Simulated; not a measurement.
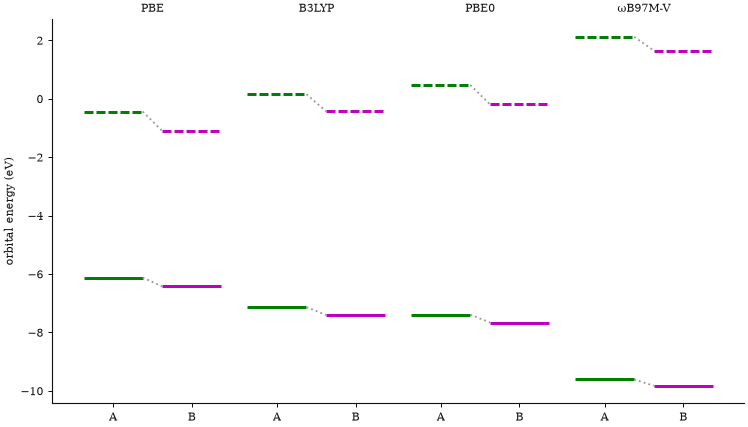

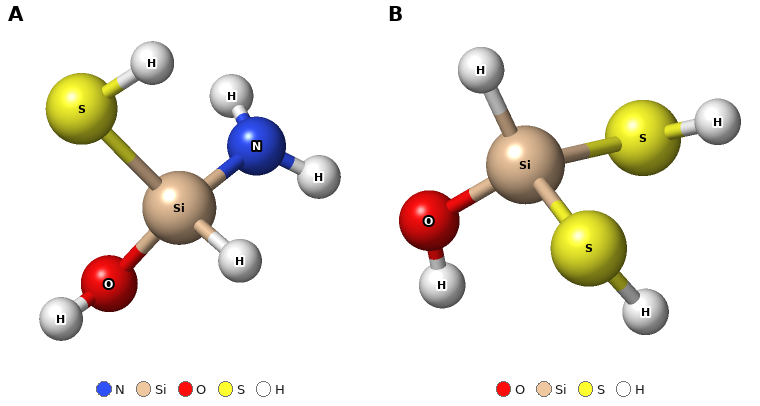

One change: A, SiNH₅SO (SMILES N[Si@H](O)S), becomes B, SiH₄S₂O (SMILES O[SiH](S)S). NH₂ on Si is replaced by SH. HOMO (solid) and LUMO (dashed) computed in def2-TZVPP at PBE0-D4/def2-TZVP geometries, both minima by their frequencies, gas phase. Empty levels above zero depend strongly on the basis.

What does the change do to HOMO and LUMO?

Answer. PBE: the HOMO falls by 0.31 eV, the LUMO falls by 0.67 eV, and the separation goes from 5.68 to 5.32 eV. B3LYP: the HOMO falls by 0.27 eV, the LUMO falls by 0.59 eV, and the separation goes from 7.29 to 6.97 eV. PBE0: the HOMO falls by 0.27 eV, the LUMO falls by 0.66 eV, and the separation goes from 7.86 to 7.47 eV. ωB97M-V: the HOMO falls by 0.22 eV, the LUMO falls by 0.47 eV, and the separation goes from 11.73 to 11.48 eV.

Do the functionals agree on the effect?

Answer. They agree on the direction for both levels; the HOMO shift lies between −0.31 and −0.22 eV and the LUMO shift between −0.67 and −0.47 eV, while the separations themselves differ by up to 6.2 eV between functionals.
